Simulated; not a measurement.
# Geometry relaxation, with input and output: HS

System: HS, multiplicity 2.
Method: PBE0/def2-SVP, UKS.

Figures and captions count atoms from 1; the log counts them from 0 in places.

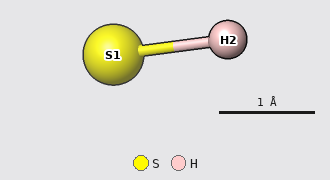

**Figure 1.** The structure as given in the input (ball-and-stick view, seen at a tilt; atoms are numbered from 1 in the order of the input). Bond lengths as drawn: H–S 1.34 Å.

## Key numbers

```json
{"quantity": "outcome", "value": "converged"}
{"quantity": "total energy", "value": "−398.473565 hartree"}
{"quantity": "basis functions", "value": "23"}
{"quantity": "largest force", "value": "0.002 eV/Å"}
{"quantity": "⟨S²⟩", "value": "0.753"}
{"quantity": "SCF solution under orbital rotations", "value": "stable"}
{"quantity": "dipole moment", "value": "1.04 D"}
{"quantity": "hardware", "value": "1 thread of Arm Neoverse V1, 112 GiB of memory available, shared host"}
{"quantity": "wall time", "value": "1.4 s"}
{"quantity": "peak memory", "value": "0.084 GiB"}
```

## The input
```yaml
basis:
  gaussian: {orbitals: def2-SVP}
crystal:
  periodic: [false, false, false]
  atoms:
    - {symbol: S, position_ang: [0.495500, -0.280600, 0.243900]}
    - {symbol: H, position_ang: [0.097900, 0.997700, 0.162400]}
magnetization: {spin_polarized: true, initial_magnetization: 1}
hamiltonian: {xc: {name: PBE0}}
relax: {}
```

Run as:
```bash
dft run molecule.yaml --threads 1 --pin off --max-ram 3480MiB --events-out events.jsonl --progress --plain --runs-dir runs
```

## What the program printed
```
The last accepted step is kept in runs//last_step.txt (removed where the run ends without a failure and the disk answers)
Functional definition: PBE0
  name "PBE0"
  parameter a = 0.25
  parameter kappa = 0.804
  parameter beta = 0.06672455060314922
  exchange = (1 - a)*pbe_x(kappa = kappa, mu = beta*pi^2/3) + a*exact_x
  correlation = pbe_c(beta = beta)
224 factors; integrals over basis functions are off by at most 1.8e-4 eV
mean field evaluation 1: about -10842.9047 eV, gradient 4.0e0 eV
mean field evaluation 2: about -10842.9935 eV, gradient 2.1e0 eV
mean field evaluation 4: about -10843.0165 eV, gradient 1.1e-1 eV
mean field evaluation 8: about -10843.0159 eV, gradient 5.8e-4 eV
mean field -10843.01590494 eV, -398.4734848462 hartree, gradient 2.9e-6 eV, S^2 0.753346; 0 other end points of the search recorded, 0 dependent functions left out
the calculation of the forces begins
reference -10843.01591609 eV, -398.4734852560 hartree; 9, 8 occupied and 14, 15 virtual orbitals, 224 factors
relax step   1: F+E_penalty+E_count = -10843.01590494 eV  Δ(F+E_penalty+E_count) = +0.000e0 eV  max|allowed force component| = 3.296e-1 eV/Å  Δτ_max = 0.0000 Å  (24 SCF iters, accepted)
these checks for a lower state are left out or cut short: starts, cluster_reference, orbital_swaps, neighbouring_geometries, increment
224 factors; integrals over basis functions are off by at most 1.9e-4 eV
mean field evaluation 16: about -10843.0182 eV, gradient 2.7e-1 eV
mean field -10843.01777734 eV, -398.4735536559 hartree, gradient 1.4e-5 eV, S^2 0.753354; 0 other end points of the search recorded, 0 dependent functions left out
the calculation of the forces begins
reference -10843.01778848 eV, -398.4735540653 hartree; 9, 8 occupied and 14, 15 virtual orbitals, 224 factors
relax step   2: F+E_penalty+E_count = -10843.01777734 eV  Δ(F+E_penalty+E_count) = -1.872e-3 eV  max|allowed force component| = 1.197e-1 eV/Å  Δτ_max = 0.0040 Å  (24 SCF iters, accepted)
these checks for a lower state are left out or cut short: starts, cluster_reference, orbital_swaps, neighbouring_geometries, increment
224 factors; integrals over basis functions are off by at most 1.9e-4 eV
mean field -10843.01807101 eV, -398.4735644480 hartree, gradient 7.5e-5 eV, S^2 0.753358; 0 other end points of the search recorded, 0 dependent functions left out
the calculation of the forces begins
reference -10843.01808214 eV, -398.4735648572 hartree; 9, 8 occupied and 14, 15 virtual orbitals, 224 factors
relax step   3: F+E_penalty+E_count = -10843.01807101 eV  Δ(F+E_penalty+E_count) = -2.937e-4 eV  max|allowed force component| = 1.953e-3 eV/Å  Δτ_max = 0.0023 Å  (19 SCF iters, accepted)
224 factors; integrals over basis functions are off by at most 1.9e-4 eV
mean field evaluation 32: about -10843.0185 eV, gradient 1.1e-1 eV
```

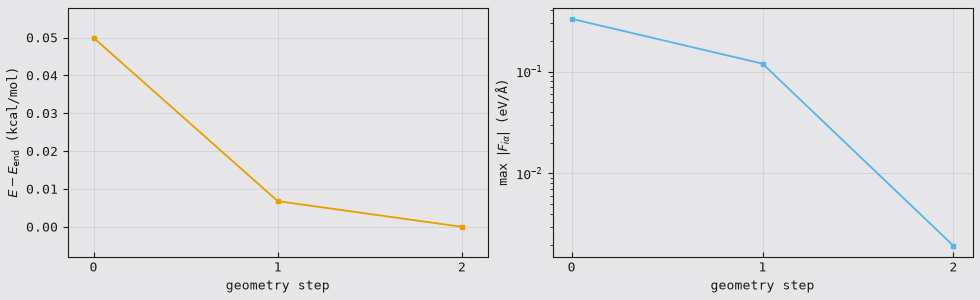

**Figure 2.** Progress of the relaxation, step by step (the first geometry is step 0 here and step 1 in the log). The largest moves after the best rigid fit, 0.006 Å, are those of S1 and H2. By element the largest moves are H 0.006 Å, S 0.006 Å. Among the contacts that change: S1–H2 1.341 → 1.354 Å. Over 2 geometry steps the energy falls by 0.05 kcal/mol. Largest force component: 0.33 eV/Å at the start, 0.002 eV/Å at the end. (Atoms are counted from 1 in the order of the input.)

```
mean field -10843.01807101 eV, -398.4735644480 hartree, gradient 7.5e-5 eV, S^2 0.753358; 1 other end points of the search recorded, 0 dependent functions left out
the calculation of the forces begins
reference -10843.01808214 eV, -398.4735648572 hartree; 9, 8 occupied and 14, 15 virtual orbitals, 224 factors
Total energy: -10843.01808214 eV, -398.4735648572 hartree
Atom 0 at     0.497366    -0.286599     0.244282 Å, force     0.000607    -0.001953     0.000124 eV/Å
Atom 1 at     0.096034     1.003699     0.162018 Å, force    -0.000607     0.001953    -0.000124 eV/Å
Dipole moment:    -0.064386     0.207004    -0.013198 e Å
```

## Trajectory as extended XYZ (Å, eV, eV/Å), 3 frames, from step=1 to step=3
```
2
Properties=species:S:1:pos:R:3:forces:R:3 step=1 energy=-10843.01591
S     0.4955   -0.2806    0.2439    0.1025  -0.3296   0.0210
H     0.0979    0.9977    0.1624   -0.1025   0.3296  -0.0210
2
Properties=species:S:1:pos:R:3:forces:R:3 step=2 energy=-10843.01778
S     0.4967   -0.2844    0.2441    0.0372  -0.1197   0.0076
H     0.0967    1.0015    0.1622   -0.0372   0.1197  -0.0076
2
Properties=species:S:1:pos:R:3:forces:R:3 step=3 energy=-10843.01807
S     0.4974   -0.2866    0.2443    0.0006  -0.0020   0.0001
H     0.0960    1.0037    0.1620   -0.0006   0.0020  -0.0001
```
